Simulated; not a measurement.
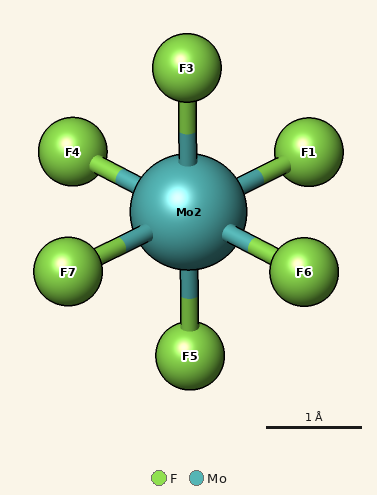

Fig. 1: The structure as given in the input (ball-and-stick view, seen at a tilt; atoms are numbered from 1 in the order of the input). Sticks mark near contacts.

**Frequency calculation of MoF₆**

- system: MoF₆ (molybdenum hexafluoride), SMILES [F][Mo]([F])([F])([F])([F])[F]
- method: HF/STO-3G, RHF

The geometry was optimised with HF/STO-3G. Figures and captions count atoms from 1; the log counts them from 0 in places.

Input file:
```yaml
crystal:
  periodic: [false, false, false]
  atoms:
    - {symbol: F, position_ang: [-0.895163, -0.040737, 1.512383]}
    - {symbol: Mo, position_ang: [0.000000, 0.000002, 0.000003]}
    - {symbol: F, position_ang: [1.372588, -0.760665, 0.792251]}
    - {symbol: F, position_ang: [-0.635865, -1.584309, -0.419408]}
    - {symbol: F, position_ang: [-1.372896, 0.760580, -0.791795]}
    - {symbol: F, position_ang: [0.636149, 1.584326, 0.418936]}
    - {symbol: F, position_ang: [0.895186, 0.040803, -1.512360]}
basis:
  gaussian:
    orbitals: STO-3G
hamiltonian:
  xc: hf
phonons:
  temperatures: {t_min: 298.15, t_max: 298.15, t_step: 1}
```

Hardware: 1 thread of Arm Neoverse V2, 24 GiB of memory available, shared host.

Launched with:
```bash
dft run run.yaml --threads 1 --pin off --max-ram 3480MiB --events-out events.jsonl --progress --plain --runs-dir runs
```

The program's output:
```
Functional definition: HF
  name "HF"
  exchange = exact_x
  correlation = 0
846 factors; integrals over basis functions are off by at most 5.4e-5 eV
mean field evaluation 1: about -123099.8994 eV, gradient 6.6e1 eV
mean field evaluation 2: about -123100.0461 eV, gradient 6.6e1 eV
mean field evaluation 4: about -123114.0604 eV, gradient 1.4e0 eV
mean field evaluation 8: about -123114.0729 eV, gradient 2.8e-5 eV
mean field -123114.07291496 eV, -4524.3587299089 hartree, gradient 6.1e-5 eV, S^2 0.000000; 0 other end points of the search recorded, 0 dependent functions left out
the calculation of the forces begins
reference -123114.07291496 eV, -4524.3587299089 hartree; 48, 48 occupied and 9, 9 virtual orbitals, 846 factors
these checks for a lower state are left out or cut short: stability, starts, cluster_reference, orbital_swaps, neighbouring_geometries, increment
846 factors; integrals over basis functions are off by at most 5.4e-5 eV
mean field evaluation 16: about -123114.0728 eV, gradient 1.3e-6 eV
mean field -123114.07276468 eV, -4524.3587243861 hartree, gradient 1.3e-6 eV, S^2 0.000000; 0 other end points of the search recorded, 0 dependent functions left out
[... from here on the field's lines of each further geometry are left out, up to the last ...]
the calculation of the forces begins
reference -123114.07290403 eV, -4524.3587295074 hartree; 48, 48 occupied and 9, 9 virtual orbitals, 846 factors
these checks for a lower state are left out or cut short: stability, starts, cluster_reference, orbital_swaps, neighbouring_geometries, increment
846 factors; integrals over basis functions are off by at most 5.4e-5 eV
mean field -123114.07290392 eV, -4524.3587295032 hartree, gradient 1.3e-6 eV, S^2 0.000000; 0 other end points of the search recorded, 0 dependent functions left out
the calculation of the forces begins
reference -123114.07290392 eV, -4524.3587295032 hartree; 48, 48 occupied and 9, 9 virtual orbitals, 846 factors
Total energy: -123114.07291496 eV, -4524.3587299089 hartree
Atom 0 at    -0.895163    -0.040737     1.512383 Å, force     0.000251    -0.000021    -0.000455 eV/Å
Atom 1 at     0.000000     0.000002     0.000003 Å, force    -0.000026    -0.000007     0.000039 eV/Å
Atom 2 at     1.372588    -0.760665     0.792251 Å, force    -0.000333     0.000233    -0.000270 eV/Å
Atom 3 at    -0.635865    -1.584309    -0.419408 Å, force     0.000120     0.000460     0.000233 eV/Å
Atom 4 at    -1.372896     0.760580    -0.791795 Å, force     0.000421    -0.000185     0.000165 eV/Å
Atom 5 at     0.636149     1.584326     0.418936 Å, force    -0.000229    -0.000510    -0.000094 eV/Å
Atom 6 at     0.895186     0.040803    -1.512360 Å, force    -0.000204     0.000030     0.000381 eV/Å
Dipole moment:     0.000001     0.000005     0.000003 e Å
Vibrations: 63.24 63.24 63.26 278.44 278.44 278.45 382.76 382.76 382.76 799.97 799.98 911.76 959.13 959.13 959.14 cm⁻¹, zero-point energy 0.468813 eV
```

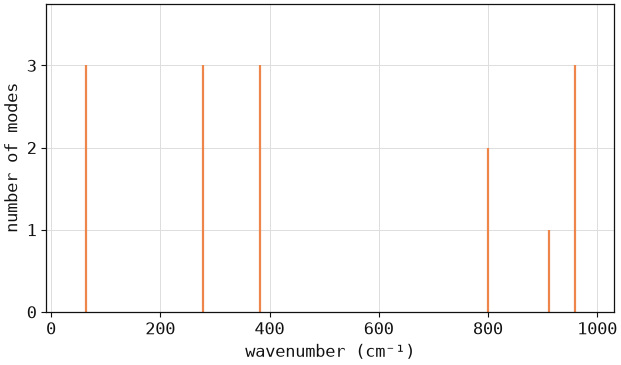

Fig. 2: Harmonic vibrational wavenumbers from the force constants; neighbouring modes closer than 4 cm⁻¹ are counted in one stick. 15 modes from 63 to 959 cm⁻¹, none imaginary.

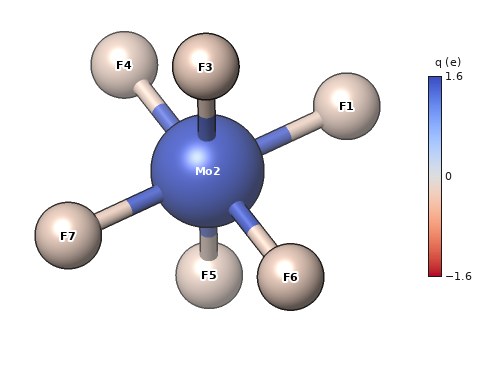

Fig. 3: Mulliken charges, as the colour of each atom (ball-and-stick view, seen at a tilt; atoms are numbered from 1 in the order of the input). By element: F −0.25 and Mo +1.48 e.

Key numbers:

```json
{"quantity": "outcome", "value": "converged"}
{"quantity": "total energy", "value": "−4524.358730 hartree"}
{"quantity": "basis functions", "value": "57"}
{"quantity": "largest force", "value": "0.001 eV/Å"}
{"quantity": "zero-point energy", "value": "0.017229 hartree"}
{"quantity": "dipole moment", "value": "0.00 D"}
{"quantity": "wavenumbers, lowest and highest", "value": "63 and 959 cm⁻¹"}
{"quantity": "wall time", "value": "58 s"}
{"quantity": "peak memory", "value": "0.15 GiB"}
```
